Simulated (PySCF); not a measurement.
# C₄H₇NSi: core binding energies at several levels of theory, part 3 of 4

PySCF 2.14.0. Atoms count from 0. The steps go on from the part before.

## Step 7: Core holes by ΔSCF: HF, X2C

Job settings and geometry (Å):

```
{"job": {"kind": "xps", "xc": "HF"}, "charge": 0, "multiplicity": 1}
C     -2.194226     1.535741     0.689835
C     -1.746033     0.416529     0.593134
C     -1.225736    -0.934932     0.475155
C      0.276575    -1.052594     0.392810
N      1.063464    -0.068347     0.413688
Si     2.808709    -0.165047     0.316640
H     -2.583605     2.532981     0.776165
H     -1.564458    -1.553393     1.327376
H     -1.649325    -1.431825    -0.418068
H      0.618930    -2.110426     0.309378
H      3.381379     0.453198     1.546422
H      3.254659     0.609003    -0.877035
H      3.298908    -1.581754     0.200692
```

Method: delta-SCF UKS HF, pcX-2 on the ionised atom, pcseg-1 elsewhere, spin-free X2C.

The program printed:

```text
ground state, core basis on atom 0 (C), 154 functions
  cycle   1  E = -499.32955935  |g| = 5.51e-01
  cycle   2  E = -499.41015355  |g| = 3.19e-01
  cycle   3  E = -499.43310865  |g| = 9.11e-02
  cycle   4  E = -499.43592906  |g| = 2.34e-02
  cycle   5  E = -499.43612523  |g| = 8.02e-03
  cycle   6  E = -499.43615674  |g| = 3.73e-03
  cycle   7  E = -499.43616652  |g| = 1.81e-03
  cycle   8  E = -499.43616828  |g| = 4.80e-04
  E(ground) = -499.43616828 Eh
hole in C 1s of atom 0
  cycle   1  E = -488.20703249  |g| = 1.49e+00
  cycle   2  E = -488.46759869  |g| = 9.34e-01
  cycle   3  E = -488.75294370  |g| = 2.03e-01
  cycle   4  E = -488.77087848  |g| = 5.41e-02
  cycle   5  E = -488.77314272  |g| = 2.69e-02
  cycle   6  E = -488.77529453  |g| = 2.36e-02
  cycle   7  E = -488.77744494  |g| = 2.09e-02
  cycle   8  E = -488.78156557  |g| = 1.46e-02
  cycle   9  E = -488.78270977  |g| = 2.71e-03
  cycle  10  E = -488.78270232  |g| = 2.37e-03
  cycle  11  E = -488.78272078  |g| = 8.44e-04
  cycle  12  E = -488.78272243  |g| = 5.03e-04
  cycle  13  E = -488.78272337  |g| = 4.13e-04
  E(ion) = -488.78272337 Eh   <S^2> = 1.1276   hole on atom = 1.000   binding energy = 289.895 eV
ground state, core basis on atom 1 (C), 154 functions
  cycle   1  E = -499.43779141  |g| = 2.75e-02
  cycle   2  E = -499.43786898  |g| = 9.18e-03
  cycle   3  E = -499.43788360  |g| = 5.61e-03
  cycle   4  E = -499.43789098  |g| = 3.47e-04
  E(ground) = -499.43789098 Eh
hole in C 1s of atom 1
  cycle   1  E = -488.19840952  |g| = 1.50e+00
  cycle   2  E = -488.40999324  |g| = 9.87e-01
  cycle   3  E = -488.73327882  |g| = 2.26e-01
  cycle   4  E = -488.75492088  |g| = 5.26e-02
  cycle   5  E = -488.75727734  |g| = 2.90e-02
  cycle   6  E = -488.75923160  |g| = 2.74e-02
  cycle   7  E = -488.76201362  |g| = 2.56e-02
  cycle   8  E = -488.76754879  |g| = 2.10e-02
  cycle   9  E = -488.77060611  |g| = 2.09e-02
  cycle  10  E = -488.77091960  |g| = 1.22e-02
  cycle  11  E = -488.77171972  |g| = 1.60e-03
  cycle  12  E = -488.77173062  |g| = 7.36e-04
  cycle  13  E = -488.77173216  |g| = 5.65e-04
  cycle  14  E = -488.77173339  |g| = 5.06e-04
  cycle  15  E = -488.77173499  |g| = 4.76e-04
  E(ion) = -488.77173499 Eh   <S^2> = 1.2718   hole on atom = 1.000   binding energy = 290.241 eV
ground state, core basis on atom 2 (C), 154 functions
  cycle   1  E = -499.43357530  |g| = 2.79e-02
  cycle   2  E = -499.43367442  |g| = 5.29e-03
  cycle   3  E = -499.43368169  |g| = 2.74e-03
  cycle   4  E = -499.43368352  |g| = 6.14e-04
  cycle   5  E = -499.43368366  |g| = 2.77e-04
  E(ground) = -499.43368366 Eh
hole in C 1s of atom 2
  cycle   1  E = -488.15597946  |g| = 1.50e+00
  cycle   2  E = -488.47906600  |g| = 8.04e-01
  cycle   3  E = -488.69701731  |g| = 1.68e-01
  cycle   4  E = -488.70824919  |g| = 6.45e-02
  cycle   5  E = -488.71037005  |g| = 1.73e-02
  cycle   6  E = -488.71085765  |g| = 1.01e-02
  cycle   7  E = -488.71111830  |g| = 4.77e-03
  cycle   8  E = -488.71118904  |g| = 3.33e-03
  cycle   9  E = -488.71121930  |g| = 3.02e-03
  cycle  10  E = -488.71125507  |g| = 2.88e-03
  cycle  11  E = -488.71133629  |g| = 2.66e-03
  cycle  12  E = -488.71149474  |g| = 2.20e-03
  cycle  13  E = -488.71167344  |g| = 1.53e-03
  cycle  14  E = -488.71169409  |g| = 1.38e-03
  cycle  15  E = -488.71170616  |g| = 1.35e-03
  cycle  16  E = -488.71172120  |g| = 1.31e-03
  cycle  17  E = -488.71176593  |g| = 1.19e-03
  cycle  18  E = -488.71185426  |g| = 8.49e-04
  cycle  19  E = -488.71184892  |g| = 4.49e-04
  E(ion) = -488.71184892 Eh   <S^2> = 0.8832   hole on atom = 1.000   binding energy = 291.756 eV
ground state, core basis on atom 3 (C), 154 functions
  cycle   1  E = -499.43670703  |g| = 2.89e-02
  cycle   2  E = -499.43680619  |g| = 6.25e-03
  cycle   3  E = -499.43681392  |g| = 3.22e-03
  cycle   4  E = -499.43681634  |g| = 6.36e-04
  cycle   5  E = -499.43681646  |g| = 2.19e-04
  E(ground) = -499.43681646 Eh
hole in C 1s of atom 3
  cycle   1  E = -488.12076950  |g| = 1.49e+00
  cycle   2  E = -488.37089821  |g| = 9.61e-01
  cycle   3  E = -488.67321743  |g| = 1.85e-01
  cycle   4  E = -488.68865455  |g| = 6.76e-02
  cycle   5  E = -488.69149417  |g| = 2.93e-02
  cycle   6  E = -488.69365943  |g| = 2.43e-02
  cycle   7  E = -488.69540263  |g| = 2.28e-02
  cycle   8  E = -488.69736854  |g| = 2.17e-02
  cycle   9  E = -488.70228416  |g| = 1.53e-02
  cycle  10  E = -488.70410569  |g| = 5.38e-03
  cycle  11  E = -488.70388400  |g| = 6.68e-03
  cycle  12  E = -488.70413769  |g| = 3.15e-03
  cycle  13  E = -488.70417695  |g| = 1.09e-03
  cycle  14  E = -488.70418183  |g| = 1.01e-03
  cycle  15  E = -488.70418664  |g| = 9.13e-04
  cycle  16  E = -488.70419764  |g| = 9.64e-04
  cycle  17  E = -488.70421317  |g| = 3.67e-04
  E(ion) = -488.70421317 Eh   <S^2> = 1.1811   hole on atom = 1.000   binding energy = 292.049 eV
ground state, core basis on atom 4 (N), 154 functions
  cycle   1  E = -499.44868696  |g| = 3.44e-02
  cycle   2  E = -499.44881019  |g| = 1.08e-02
  cycle   3  E = -499.44882886  |g| = 5.90e-03
  cycle   4  E = -499.44883619  |g| = 5.18e-04
  cycle   5  E = -499.44883632  |g| = 2.57e-04
  E(ground) = -499.44883632 Eh
hole in N 1s of atom 4
  cycle   1  E = -483.89492656  |g| = 1.84e+00
  cycle   2  E = -484.26158808  |g| = 1.13e+00
  cycle   3  E = -484.60936886  |g| = 1.33e-01
  cycle   4  E = -484.61666269  |g| = 3.58e-02
  cycle   5  E = -484.61761800  |g| = 1.89e-02
  cycle   6  E = -484.61829140  |g| = 1.09e-02
  cycle   7  E = -484.61852613  |g| = 7.12e-03
  cycle   8  E = -484.61866427  |g| = 4.17e-03
  cycle   9  E = -484.61873293  |g| = 1.57e-03
  cycle  10  E = -484.61874342  |g| = 4.90e-04
  E(ion) = -484.61874342 Eh   <S^2> = 0.8051   hole on atom = 1.000   binding energy = 403.547 eV
ground state, core basis on atom 5 (Si), 165 functions
  cycle   1  E = -499.50328912  |g| = 7.53e-02
  cycle   2  E = -499.50353818  |g| = 1.49e-02
  cycle   3  E = -499.50356782  |g| = 8.90e-03
  cycle   4  E = -499.50358476  |g| = 1.09e-03
  cycle   5  E = -499.50358521  |g| = 4.02e-04
  E(ground) = -499.50358521 Eh
hole in Si 1s of atom 5
  cycle   1  E = -430.55316170  |g| = 4.32e+00
  cycle   2  E = -431.50043207  |g| = 1.00e+00
  cycle   3  E = -431.59633879  |g| = 9.33e-02
  cycle   4  E = -431.59906050  |g| = 3.15e-02
  cycle   5  E = -431.59958058  |g| = 8.78e-03
  cycle   6  E = -431.59965679  |g| = 4.84e-03
  cycle   7  E = -431.59968715  |g| = 2.28e-03
  cycle   8  E = -431.59969936  |g| = 1.01e-03
  cycle   9  E = -431.59970224  |g| = 5.74e-04
  cycle  10  E = -431.59970346  |g| = 3.11e-04
  E(ion) = -431.59970346 Eh   <S^2> = 0.7549   hole on atom = 1.000   binding energy = 1847.759 eV
hole in Si 2p of atom 5
  cycle   1  E = -495.26652894  |g| = 1.20e+00
  cycle   2  E = -495.55372545  |g| = 3.93e-01
  cycle   3  E = -495.58216686  |g| = 4.11e-02
  cycle   4  E = -495.58307827  |g| = 2.12e-02
  cycle   5  E = -495.58338051  |g| = 8.01e-03
  cycle   6  E = -495.58347399  |g| = 4.87e-03
  cycle   7  E = -495.58351385  |g| = 2.09e-03
  cycle   8  E = -495.58352452  |g| = 1.02e-03
  cycle   9  E = -495.58352708  |g| = 6.16e-04
  cycle  10  E = -495.58352822  |g| = 4.27e-04
  E(ion) = -495.58352822 Eh   <S^2> = 0.7595   hole on atom = 1.002   binding energy = 106.670 eV
  2p3/2 = 106.467 eV   2p1/2 = 107.062 eV
```

Wall time 58 s (1 thread of Arm Neoverse N1, shared host); peak memory 0.64 GiB.

The holes in one table. −ε is the ground-state orbital energy:

```
       hole  stands for               environment  ΔSCF (eV; 2p as the shell's mean)  −ε (eV)   ⟨S²⟩
  C1s on C0          C0    terminal alkyne carbon                  289.90 (doubtful)    305.6  1.128
  C1s on C1          C1             alkyne carbon                  290.24 (doubtful)    305.8  1.272
  C1s on C2          C2       propargylic sp3 CH2                  291.76 (doubtful)    306.9  0.883
  C1s on C3          C3                C=N carbon                  292.05 (doubtful)    307.9  1.181
  N1s on N4          N4            imine nitrogen                             403.55    423.2  0.805
Si1s on Si5         Si5  silicon bonded to N, 3 H                            1847.76   1876.2  0.755
Si2p on Si5         Si5  silicon bonded to N, 3 H                             106.67    115.3  0.760
```

Doubtful: the ion did not converge, its hole moved, or its ⟨S²⟩ is well above 0.75.

With the spin-orbit splitting: Si5 2p3/2 106.47, 2p1/2 107.06 eV. The table gives each 2p level as the mean over the whole 2p shell (two parts 2p3/2, one part 2p1/2), which differs a little from the single hole in the log.

## Step 8: X-ray photoelectron lines: SCAN, X2C

The job, as its differences from that of step 7:

```diff
@@ -1,2 +1,2 @@
-{"job": {"kind": "xps", "xc": "HF"}, "charge": 0, "multiplicity": 1}
+{"job": {"kind": "xps", "basis": "pcX-1"}, "charge": 0, "multiplicity": 1}
 C     -2.194226     1.535741     0.689835
```

Method: delta-SCF UKS SCAN, pcX-1 on the ionised atom, pcseg-1 elsewhere, spin-free X2C.

The program printed:

```text
ground state, core basis on atom 0 (C), 133 functions
  cycle   1  E = -501.18512182  |g| = 5.53e-01
  cycle   2  E = -501.00094275  |g| = 1.01e+00
  cycle   3  E = -501.24771293  |g| = 2.38e-01
  cycle   4  E = -501.26157645  |g| = 4.83e-02
  cycle   5  E = -501.26157475  |g| = 5.10e-02
  cycle   6  E = -501.26222902  |g| = 9.02e-03
  cycle   7  E = -501.26224695  |g| = 3.51e-03
  cycle   8  E = -501.26224939  |g| = 1.05e-03
  cycle   9  E = -501.26225100  |g| = 1.44e-04
  E(ground) = -501.30437900 Eh
hole in C 1s of atom 0
  cycle   1  E = -490.02807001  |g| = 1.50e+00
  cycle   2  E = -485.58821905  |g| = 2.51e+00
  cycle   3  E = -489.63992780  |g| = 1.18e+00
  cycle   4  E = -490.48746819  |g| = 4.49e-01
  cycle   5  E = -490.54556727  |g| = 3.27e-01
  cycle   6  E = -490.58844241  |g| = 1.18e-01
  cycle   7  E = -490.59588200  |g| = 2.74e-02
  cycle   8  E = -490.59621307  |g| = 2.08e-02
  cycle   9  E = -490.59648912  |g| = 7.94e-03
  cycle  10  E = -490.59662103  |g| = 4.40e-03
  cycle  11  E = -490.59667669  |g| = 2.50e-03
  cycle  12  E = -490.59668603  |g| = 1.01e-03
  cycle  13  E = -490.59668410  |g| = 3.34e-04
  E(ion) = -490.63759655 Eh   <S^2> = 0.8329   hole on atom = 1.000   binding energy = 290.258 eV
ground state, core basis on atom 1 (C), 133 functions
  cycle   1  E = -501.26019289  |g| = 6.42e-02
  cycle   2  E = -501.25286363  |g| = 1.78e-01
  cycle   3  E = -501.26115891  |g| = 8.78e-03
  cycle   4  E = -501.26116914  |g| = 6.89e-03
  cycle   5  E = -501.26117883  |g| = 2.68e-03
  cycle   6  E = -501.26117949  |g| = 3.40e-04
  E(ground) = -501.30351255 Eh
hole in C 1s of atom 1
  cycle   1  E = -490.01569340  |g| = 1.51e+00
  cycle   2  E = -484.60953245  |g| = 2.64e+00
  cycle   3  E = -489.03148184  |g| = 1.35e+00
  cycle   4  E = -490.49127669  |g| = 3.55e-01
  cycle   5  E = -490.53058186  |g| = 2.82e-01
  cycle   6  E = -490.57321814  |g| = 8.93e-02
  cycle   7  E = -490.57548877  |g| = 6.28e-02
  cycle   8  E = -490.57755080  |g| = 1.30e-02
  cycle   9  E = -490.57776207  |g| = 1.18e-02
  cycle  10  E = -490.57792960  |g| = 6.61e-03
  cycle  11  E = -490.57802266  |g| = 2.92e-03
  cycle  12  E = -490.57803690  |g| = 1.10e-03
  cycle  13  E = -490.57803923  |g| = 3.59e-04
  E(ion) = -490.61903528 Eh   <S^2> = 0.8626   hole on atom = 1.000   binding energy = 290.739 eV
ground state, core basis on atom 2 (C), 133 functions
  cycle   1  E = -501.25996451  |g| = 4.69e-02
  cycle   2  E = -501.25815610  |g| = 9.42e-02
  cycle   3  E = -501.26030746  |g| = 2.50e-02
  cycle   4  E = -501.26046623  |g| = 4.45e-03
  cycle   5  E = -501.26046820  |g| = 3.73e-03
  cycle   6  E = -501.26046932  |g| = 2.39e-04
  E(ground) = -501.30211318 Eh
hole in C 1s of atom 2
  cycle   1  E = -489.97356139  |g| = 1.51e+00
  cycle   2  E = -488.79677226  |g| = 2.08e+00
  cycle   3  E = -490.18190778  |g| = 8.28e-01
  cycle   4  E = -490.39882263  |g| = 5.18e-01
  cycle   5  E = -490.53410837  |g| = 7.85e-02
  cycle   6  E = -490.53469611  |g| = 6.86e-02
  cycle   7  E = -490.53689669  |g| = 1.67e-02
  cycle   8  E = -490.53705064  |g| = 5.23e-03
  cycle   9  E = -490.53708248  |g| = 2.79e-03
  cycle  10  E = -490.53709786  |g| = 2.03e-03
  cycle  11  E = -490.53711226  |g| = 1.42e-03
  cycle  12  E = -490.53712177  |g| = 8.50e-04
  cycle  13  E = -490.53712672  |g| = 4.45e-04
  E(ion) = -490.57802783 Eh   <S^2> = 0.7723   hole on atom = 1.000   binding energy = 291.817 eV
ground state, core basis on atom 3 (C), 133 functions
  cycle   1  E = -501.25908826  |g| = 4.37e-02
  cycle   2  E = -501.25839922  |g| = 6.87e-02
  cycle   3  E = -501.25941643  |g| = 1.79e-02
  cycle   4  E = -501.25948574  |g| = 5.38e-03
  cycle   5  E = -501.25949087  |g| = 1.64e-03
  cycle   6  E = -501.25949118  |g| = 7.27e-04
  cycle   7  E = -501.25948967  |g| = 1.82e-04
  E(ground) = -501.30104043 Eh
hole in C 1s of atom 3
  cycle   1  E = -489.94409572  |g| = 1.51e+00
  cycle   2  E = -487.26796391  |g| = 2.46e+00
  cycle   3  E = -489.94379001  |g| = 9.62e-01
  cycle   4  E = -490.39988546  |g| = 5.20e-01
  cycle   5  E = -490.46426632  |g| = 3.42e-01
  cycle   6  E = -490.51911859  |g| = 8.06e-02
  cycle   7  E = -490.52122391  |g| = 4.98e-02
  cycle   8  E = -490.52255672  |g| = 1.26e-02
  cycle   9  E = -490.52276267  |g| = 6.56e-03
  cycle  10  E = -490.52289160  |g| = 4.29e-03
  cycle  11  E = -490.52295794  |g| = 2.71e-03
  cycle  12  E = -490.52297933  |g| = 1.33e-03
  cycle  13  E = -490.52298221  |g| = 7.34e-04
  cycle  14  E = -490.52298330  |g| = 3.42e-04
  E(ion) = -490.56325103 Eh   <S^2> = 0.8312   hole on atom = 1.000   binding energy = 292.190 eV
ground state, core basis on atom 4 (N), 133 functions
  cycle   1  E = -501.26035111  |g| = 6.50e-02
  cycle   2  E = -501.25621916  |g| = 1.48e-01
  cycle   3  E = -501.26115408  |g| = 1.36e-02
  cycle   4  E = -501.26118017  |g| = 1.00e-02
  cycle   5  E = -501.26120129  |g| = 4.08e-03
  cycle   6  E = -501.26120381  |g| = 6.97e-04
  cycle   7  E = -501.26120359  |g| = 1.34e-04
  E(ground) = -501.30115316 Eh
hole in N 1s of atom 4
  cycle   1  E = -485.68865203  |g| = 1.86e+00
  cycle   2  E = -483.69724878  |g| = 2.40e+00
  cycle   3  E = -485.95457977  |g| = 8.60e-01
  cycle   4  E = -486.27478233  |g| = 5.31e-01
  cycle   5  E = -486.33790781  |g| = 3.58e-01
  cycle   6  E = -486.39820111  |g| = 1.46e-01
  cycle   7  E = -486.40826380  |g| = 2.11e-02
  cycle   8  E = -486.40851290  |g| = 5.72e-03
  cycle   9  E = -486.40853253  |g| = 2.38e-03
  cycle  10  E = -486.40853661  |g| = 8.78e-04
  cycle  11  E = -486.40853716  |g| = 4.47e-04
  E(ion) = -486.44830838 Eh   <S^2> = 0.7758   hole on atom = 1.000   binding energy = 404.166 eV
ground state, core basis on atom 5 (Si), 145 functions
  cycle   1  E = -501.35700287  |g| = 1.86e-01
  cycle   2  E = -501.35535543  |g| = 9.85e-02
  cycle   3  E = -501.35271678  |g| = 1.42e-01
  cycle   4  E = -501.35746832  |g| = 1.33e-02
  cycle   5  E = -501.35747882  |g| = 9.83e-03
  cycle   6  E = -501.35750504  |g| = 2.02e-03
  cycle   7  E = -501.35750601  |g| = 2.59e-04
  E(ground) = -501.35736827 Eh
hole in Si 1s of atom 5
  cycle   1  E = -432.42382333  |g| = 4.35e+00
  cycle   2  E = -428.00183547  |g| = 2.93e+00
  cycle   3  E = -406.25294151  |g| = 4.53e+00
  cycle   4  E = -433.09767877  |g| = 7.25e-01
  cycle   5  E = -433.36565136  |g| = 4.63e-01
  cycle   6  E = -433.43637518  |g| = 2.80e-01
  cycle   7  E = -433.47163671  |g| = 1.04e-01
  cycle   8  E = -433.47672061  |g| = 4.00e-02
  cycle   9  E = -433.47736364  |g| = 2.17e-02
  cycle  10  E = -433.47758116  |g| = 8.73e-03
  cycle  11  E = -433.47762246  |g| = 1.54e-03
  cycle  12  E = -433.47762430  |g| = 5.46e-04
  cycle  13  E = -433.47762463  |g| = 1.94e-04
  E(ion) = -433.48572752 Eh   <S^2> = 0.7523   hole on atom = 1.000   binding energy = 1846.881 eV
hole in Si 2p of atom 5
  cycle   1  E = -497.08011247  |g| = 1.22e+00
  cycle   2  E = -495.29588205  |g| = 1.54e+00
  cycle   3  E = -496.99512945  |g| = 7.65e-01
  cycle   4  E = -497.35388190  |g| = 2.61e-01
  cycle   5  E = -497.37358997  |g| = 2.25e-01
  cycle   6  E = -497.39843676  |g| = 4.82e-02
  cycle   7  E = -497.39901748  |g| = 3.88e-02
  cycle   8  E = -497.39977009  |g| = 1.02e-02
  cycle   9  E = -497.39982120  |g| = 3.37e-03
  cycle  10  E = -497.39982826  |g| = 1.06e-03
  cycle  11  E = -497.39982950  |g| = 2.97e-04
  E(ion) = -497.41116792 Eh   <S^2> = 0.7518   hole on atom = 1.002   binding energy = 107.382 eV
  2p3/2 = 107.145 eV   2p1/2 = 107.766 eV
```

Wall time 60 s (1 thread of Arm Neoverse N1, shared host); peak memory 0.54 GiB.

Binding energies by hole, beside the orbital energy of the ground state; the difference holds orbital relaxation and, for a density functional, its self-interaction error:

```
       hole  stands for               environment  ΔSCF (eV; 2p as the shell's mean)  −ε (eV)   ⟨S²⟩
  C1s on C0          C0    terminal alkyne carbon                             290.26    273.3  0.833
  C1s on C1          C1             alkyne carbon                  290.74 (doubtful)    273.6  0.863
  C1s on C2          C2       propargylic sp3 CH2                             291.82    274.8  0.772
  C1s on C3          C3                C=N carbon                             292.19    275.5  0.831
  N1s on N4          N4            imine nitrogen                             404.17    385.6  0.776
Si1s on Si5         Si5  silicon bonded to N, 3 H                            1846.88   1793.6  0.752
Si2p on Si5         Si5  silicon bonded to N, 3 H                             107.35     96.4  0.752
```

Doubtful: the ion did not converge, its hole moved, or its ⟨S²⟩ is well above 0.75. Rows just under that mark are hardly safer.

With the spin-orbit splitting: Si5 2p3/2 107.14, 2p1/2 107.77 eV. The table gives each 2p level as the mean over the whole 2p shell (two parts 2p3/2, one part 2p1/2), which differs a little from the single hole in the log.

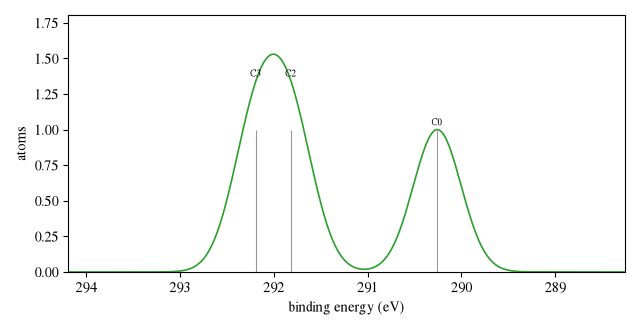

The C1s photoelectron lines, weighted by the number of atoms. Only 3 of the 4 C atoms are covered by sound results. Lines are broadened to a width of 0.60 eV (Gaussian).

(Part 3 of 4 ends here.)
